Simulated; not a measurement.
# Zn2GaO2: what a guessed cell relaxes into, part 3 of 3

Aim: relax a trial structure of Zn2GaO2 and see where it ends.

DFT PBE, scalar-relativistic, plane waves, PAW. The steps go on from the part before.

## 6. Relaxation on the finer mesh

The end of the coarse run is made exact in the group found at a tolerance of 0.06 Å and reduced to its primitive cell.

The input, input.yaml:

```yaml
crystal:
  lattice:
    - [3.8928653209, 0.0, 0.0]
    - [0.0, 3.8928653209, 0.0]
    - [0.0, 0.0, 5.2557588747]
  atoms:
    - { symbol: Zn, position: [0.0, 0.5, 0.0] }
    - { symbol: Zn, position: [0.5, 0.0, 0.0] }
    - { symbol: Ga, position: [0.0, 0.0, 0.5] }
    - { symbol: O, position: [0.5, 0.5, 0.5] }
    - { symbol: O, position: [0.0, 0.0, 0.0] }
basis:
  ecutwfc: 420
kpoints:
  mp_grid: { grid: [10, 10, 8] }
hamiltonian:
  xc: pbe
scf:
  occupations: { method: gaussian, width: 0.1 }
output:
  forces: true
  stress: true
  eigenvalues: true
  write_density: true
  write_potential: true
  elf: true
  volumetric_format: npy
relax:
  adjacent_minimum: "off"
  f_tol: 0.01
  max_steps: 80
  cell: { stress_tol: 0.05 }
```

On the command line:

```
$ dft run input.yaml --threads 1 --pin off --max-ram 2560MiB --backend cpu --events-out ev --progress --plain --runs-dir out
```

Standard output, cut to the lines that bear on the results:

```text
Warning: RAYON_NUM_THREADS=1 ignored (pool sized by the plan → 1); use --threads N
[...]
Pseudopotentials: kind: paw
Pseudopotential: Zn, paw, valence charge 12, recommended cutoff 420 eV (normal), Zn.paw
Pseudopotential: Ga, paw, valence charge 13, recommended cutoff 420 eV (normal), Ga.paw
Pseudopotential: O, paw, valence charge 6, recommended cutoff 420 eV (normal), O.paw
Functional definition: PBE
[...]
Crystal: 5 atoms, lattice volume = 79.648 Å³
[...]
  cell:  # Å, volume = 79.3117 Å³
    - [3.899768137738166, 8.712747714984949e-35, 0.0]
    - [8.712747714984949e-35, 3.899768137738166, 0.0]
    - [0.0, 0.0, 5.215062472482932]
  atoms:
    - { symbol: Zn, position: [-6.647978158597149e-35, 0.5, 0.0] }
    - { symbol: Zn, position: [0.5, -3.652522883647853e-36, 0.0] }
    - { symbol: Ga, position: [1.3914372890087057e-35, -2.2997366304449436e-36, 0.5000000000000001] }
    - { symbol: O, position: [0.5, 0.5, 0.5000000000000001] }
    - { symbol: O, position: [3.323989079298574e-35, -1.6233435038434894e-36, 0.0] }
```

Wall time 86 s (1 thread of Arm Neoverse V1, shared host); peak memory 0.49 GiB.

Relaxation path:

```
step  E - E(step 1) (eV/cell)  largest force component (eV/Å)  pressure (GPa)  volume (Å³)
   1                   0.0000                          0.0000            0.02        79.65
   2                  -0.0007                          0.0000            0.08        79.47
   3                  -0.0011                          0.0000           -0.12        79.42
   4                  -0.0014                          0.0000            0.01        79.31
   5                  -0.0006                          0.0000            0.00        79.31
```

Step 1 is the start. Step 5 repeats the geometry before it on a plane-wave basis chosen anew for that cell, so its energy need not be comparable with the rows above.

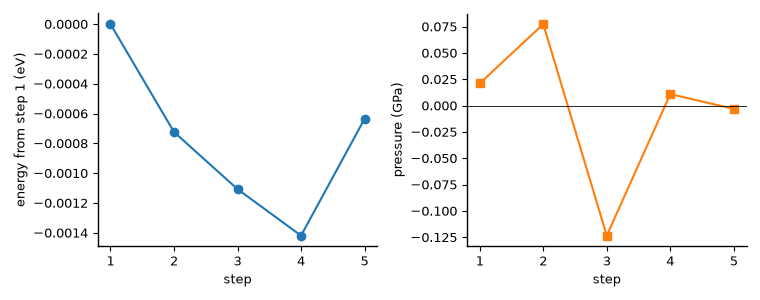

Energy and pressure along the relaxation.

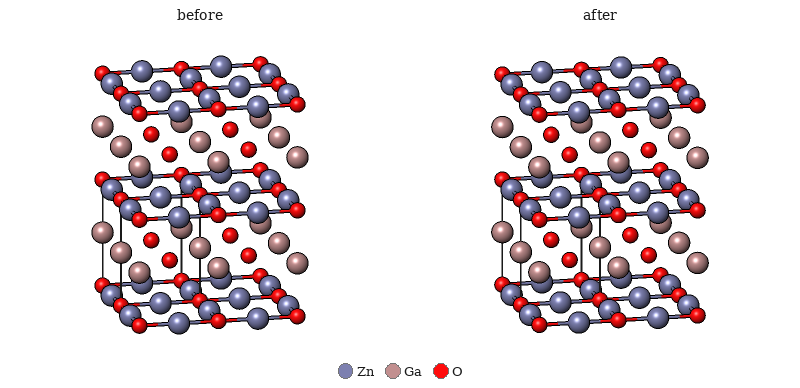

The structure before (left) and after (right) the relaxation, drawn at the same scale. The change is too small to see at this scale.

|  | before | after | change |
| --- | --- | --- | --- |
| a (Å) | 3.893 | 3.900 | +0.2 % |
| b (Å) | 3.893 | 3.900 | +0.2 % |
| c (Å) | 5.256 | 5.215 | -0.8 % |
| volume (Å³/atom) | 15.93 | 15.86 | -0.4 % |
| shortest distance (Å) | 1.946 | 1.950 | +0.2 % |
| space group (0.01 Å) | P4/mmm | P4/mmm | same |

Forces and stress were held to the start's 16 operations: a distortion of lower symmetry was not tested.

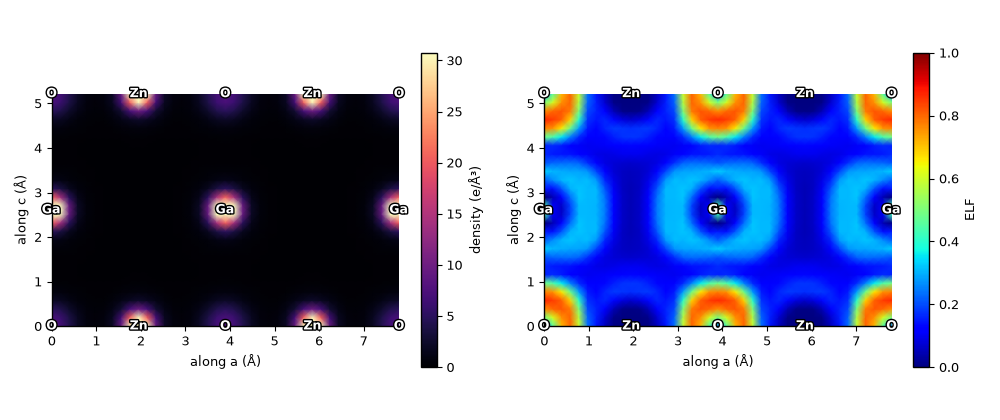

Density (left) and ELF (right) in a lattice plane of the grid's cell (edges 3.90 and 5.22 Å, at 1.000 of the third edge), which holds Zn and Ga and O. Only atoms in the plane are labelled; the density scale stops at 30.75 e/Å³. Both are smooth fields of the valence electrons: close to the nuclei they are not physical.

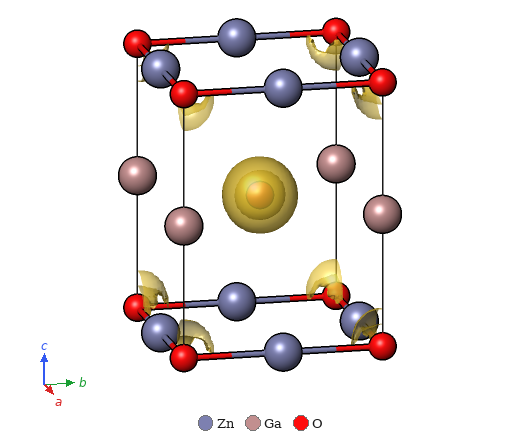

Surface of ELF = 0.80, drawn in one cell.

Outside the cores ELF peaks at 0.86 in the shell around O, 0.6 Å from O.

## 7. Changing settings: preconditioner kerker_dos

The input, input.yaml:

```yaml
crystal:
  lattice:
    - [3.8997681377, 0.0, 0.0]
    - [0.0, 3.8997681377, 0.0]
    - [0.0, 0.0, 5.2150624725]
  atoms:
    - { symbol: Zn, position: [0.0, 0.5, 0.0] }
    - { symbol: Zn, position: [0.5, 0.0, 0.0] }
    - { symbol: Ga, position: [0.0, 0.0, 0.5] }
    - { symbol: O, position: [0.5, 0.5, 0.5] }
    - { symbol: O, position: [0.0, 0.0, 0.0] }
basis:
  ecutwfc: 420
kpoints:
  mp_grid: { grid: [10, 10, 8] }
hamiltonian:
  xc: pbe
scf:
  occupations: { method: gaussian, width: 0.1 }
  mixing: { preconditioner: kerker_dos }
output:
  forces: true
  eigenvalues: true
  stress: true
```

On the command line:

```
$ dft run input.yaml --threads 1 --pin off --max-ram 2560MiB --backend cpu --events-out ev --progress --plain --runs-dir out
```

Standard output, cut to the lines that bear on the results:

```text
Warning: RAYON_NUM_THREADS=1 ignored (pool sized by the plan → 1); use --threads N
[...]
Pseudopotentials: kind: paw
Pseudopotential: Zn, paw, valence charge 12, recommended cutoff 420 eV (normal), Zn.paw
Pseudopotential: Ga, paw, valence charge 13, recommended cutoff 420 eV (normal), Ga.paw
Pseudopotential: O, paw, valence charge 6, recommended cutoff 420 eV (normal), O.paw
Functional definition: PBE
[...]
Crystal: 5 atoms, lattice volume = 79.312 Å³
[...]
  atom   2  Zn     0.00000000     0.00000000     0.00000000
  atom   3  Ga    -0.00000000    -0.00000000     0.00000000
  atom   4  O      0.00000000     0.00000000     0.00000000
  atom   5  O      0.00000000     0.00000000     0.00000000
[...]
--- Stress (GPa, compression-positive) ---
        0.011764       0.000000       0.000000
        0.000000       0.011764       0.000000
        0.000000       0.000000      -0.032691
  P = ⅓ Tr σ = -0.0031 GPa (-0.031 kbar)
--- Band table (eV; the first three rows and the last of 105) ---
[...]
```

It took 16 s on 1 thread of Arm Neoverse V1, shared host; peak memory 0.46 GiB.

| run | ending | energy change | pressure (GPa) | gap (eV) | force (eV/Å) | cycles | time |
| --- | --- | --- | --- | --- | --- | --- | --- |
| step 6 | converged | 0 | 0.0 | 0.00 | 0.00 | - | 86 s |
| variant | converged | 0.0 meV/atom | 0.0 | 0.00 | 0.00 | 8 | 16 s |

With the changed mixing the energy agrees within 0.5 meV/atom.

## 8. What came out

This closing draws on all 3 parts. Changes of volume or cell count from the first structure of part 1.

| quantity | value |
| --- | --- |
| symmetry at the end (tolerance 0.05 Å) | space group P4/mmm (No. 123) |
| conventional cell | a = 3.900 Å, b = 3.900 Å, c = 5.215 Å, α = 90.00°, β = 90.00°, γ = 90.00° |
| volume | 15.86 Å³/atom |
| energy over the elements (uncorrected; H, N, O, F and Cl as molecules) | -0.07 eV/atom |
| gap on the mesh | none (metal) |

**Reading.** The space group P4/mmm (No. 123) is kept, and the volume per atom grows by 17.8 % from the first guess. A negative formation energy is needed for stability but isn't enough; other structures and compounds were not set against it here. No finished test with a distortion of lower symmetry is shown, so the end may be a saddle point. A spin-polarised run here lost its starting moments, which speaks against magnetism, though one start doesn't rule it out. Other magnetic orders were not searched.
